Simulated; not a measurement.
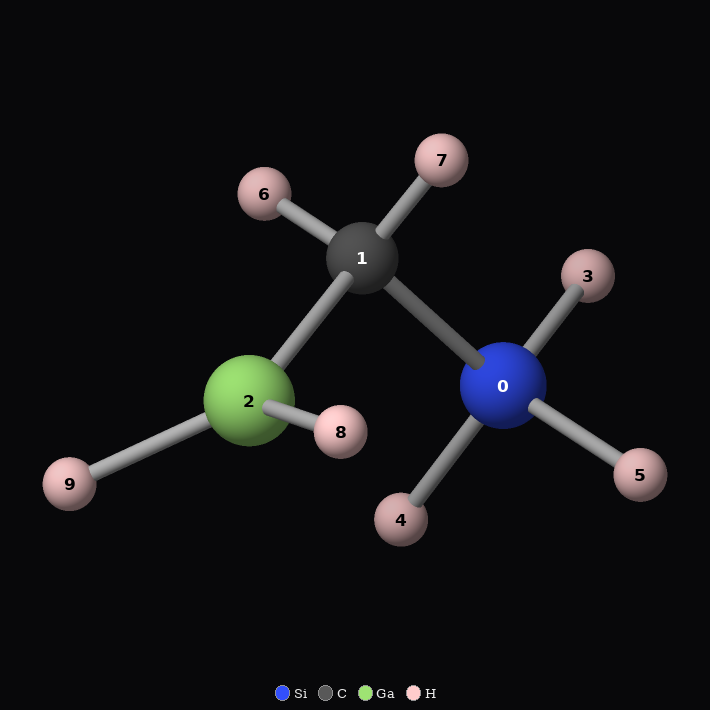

The picture shows the input geometry. Atoms are numbered from 0, in the order of the input.

The calculation was set up as follows.

```yaml
crystal:
  periodic: [false, false, false]
  atoms:
    - {symbol: Si, position_ang: [-1.172787, 0.317652, -0.772950]}
    - {symbol: C, position_ang: [0.153511, -0.785695, -0.059260]}
    - {symbol: Ga, position_ang: [1.434767, 0.189937, 1.070740]}
    - {symbol: H, position_ang: [-2.134825, -0.435791, -1.623447]}
    - {symbol: H, position_ang: [-0.563755, 1.390465, -1.607898]}
    - {symbol: H, position_ang: [-1.943330, 0.978089, 0.317518]}
    - {symbol: H, position_ang: [0.687513, -1.257694, -0.889492]}
    - {symbol: H, position_ang: [-0.333636, -1.565627, 0.533633]}
    - {symbol: H, position_ang: [1.155328, 0.344524, 2.608557]}
    - {symbol: H, position_ang: [2.717213, 0.824139, 0.422609]}
basis:
  gaussian: {orbitals: def2-SVP}
hamiltonian: {xc: {name: revPBE}, dispersion: d3bjatm}
md: {timestep: 1 fs, n_steps: 50, ensemble: nvt_nose_hoover, temperature: 1000, initial_velocities: maxwell_boltzmann, seed: 82}
```

It was started with:

```sh
dft run in.yaml --threads 2 --pin off --events-out ev --progress --plain --max-ram 4352MiB
```

Result (its end):

```
mean field -61389.79518676 eV, -2256.0333616156 hartree, gradient 1.6e-5 eV, S^2 0.000000; 1 other end points of the search recorded, 0 dependent functions left out
the calculation of the forces begins
reference -61389.79523983 eV, -2256.0333635659 hartree; 29, 29 occupied and 70, 70 virtual orbitals, 1115 factors
md step    50: t =    50.00 fs  T =   574.7 K  F+E_penalty+E_count = -61390.24177715 eV  E_kin = 0.594333 eV  conserved = -61389.71551306 eV  (27 SCF iters, 3 dispersion substeps)
Total energy: -61390.24183022 eV, -2256.0497754602 hartree
Atom 0 at    -1.243162     0.299842    -0.830062 Å, force     1.291835     2.397126     1.928775 eV/Å
Atom 1 at     0.167857    -0.643243    -0.066552 Å, force     1.059040    -1.014913    -1.492864 eV/Å
Atom 2 at     1.454257     0.175691     1.099065 Å, force     0.868932     0.268359     1.083351 eV/Å
Atom 3 at    -2.254976    -0.617726    -0.970463 Å, force    -2.512097    -1.663681    -0.333331 eV/Å
Atom 4 at    -0.774993     0.735239    -2.102225 Å, force     0.333017     0.655413    -1.528590 eV/Å
Atom 5 at    -1.655011     1.598927    -0.014441 Å, force     0.100208    -0.979435    -0.518271 eV/Å
Atom 6 at     0.824938    -0.914045    -0.997161 Å, force    -0.913787     0.100677     1.179127 eV/Å
Atom 7 at    -0.202489    -1.589500     0.381995 Å, force     0.011181     0.068746     0.018787 eV/Å
Atom 8 at     1.351783    -0.071248     2.707965 Å, force     0.027200     0.177523    -0.464879 eV/Å
Atom 9 at     2.736973     0.920660     0.474694 Å, force    -0.265528    -0.009816     0.127895 eV/Å
Dipole moment:    -0.063358    -0.160648    -0.110246 e Å
```

The run converged.

Run time: the run behind this (10 atoms in its input) took 88 s of wall time on 2 threads of Arm Neoverse V1. The host was shared, and the program was a development build.
